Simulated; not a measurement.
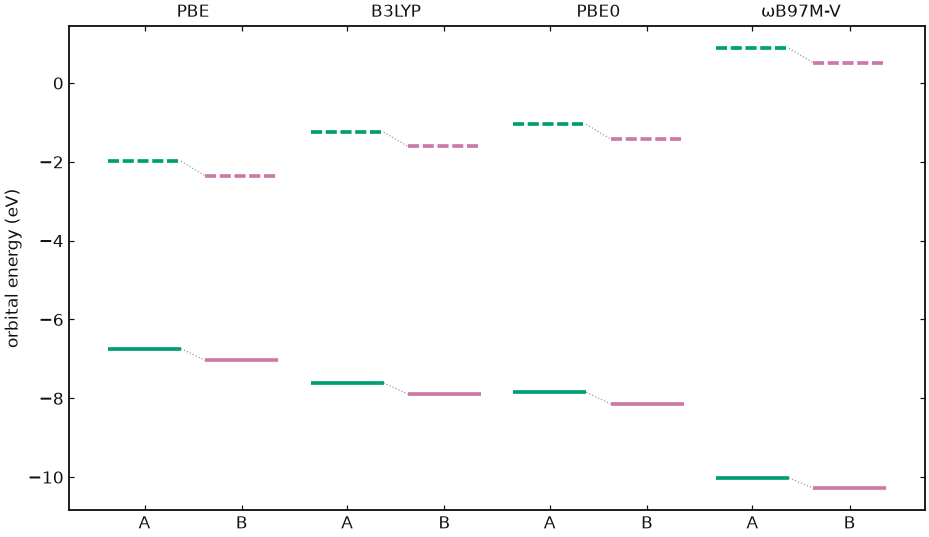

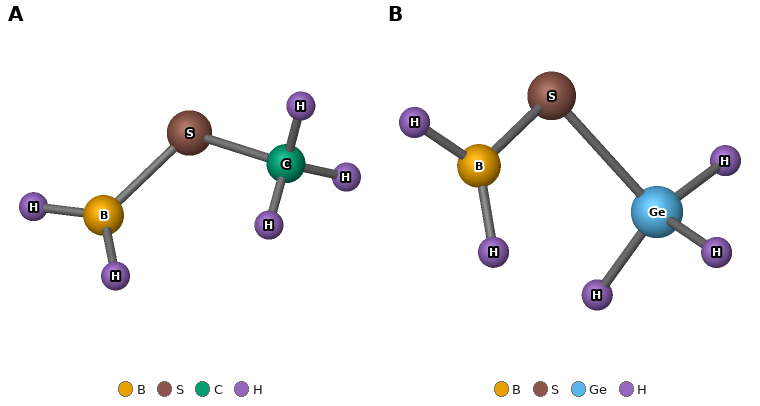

One change: A, CH₅BS (SMILES BSC), becomes B, BGeH₅S (SMILES B[S][GeH3]). CH₃ on S is replaced by GeH₃. HOMO (solid) and LUMO (dashed) computed in def2-TZVPP at PBE0-D4/def2-TZVP geometries, both minima by their frequencies, gas phase. Empty levels above zero depend strongly on the basis.

What does the change do to HOMO and LUMO?

Answer. PBE: the HOMO falls by 0.30 eV, the LUMO falls by 0.37 eV, and the separation goes from 4.75 to 4.68 eV. B3LYP: the HOMO falls by 0.29 eV, the LUMO falls by 0.36 eV, and the separation goes from 6.36 to 6.29 eV. PBE0: the HOMO falls by 0.30 eV, the LUMO falls by 0.37 eV, and the separation goes from 6.80 to 6.72 eV. ωB97M-V: the HOMO falls by 0.26 eV, the LUMO falls by 0.36 eV, and the separation goes from 10.90 to 10.80 eV.

Do the functionals agree on the effect?

Answer. They agree on the direction for both levels; the HOMO shift lies between −0.30 and −0.26 eV and the LUMO shift between −0.37 and −0.36 eV, while the separations themselves differ by up to 6.1 eV between functionals.
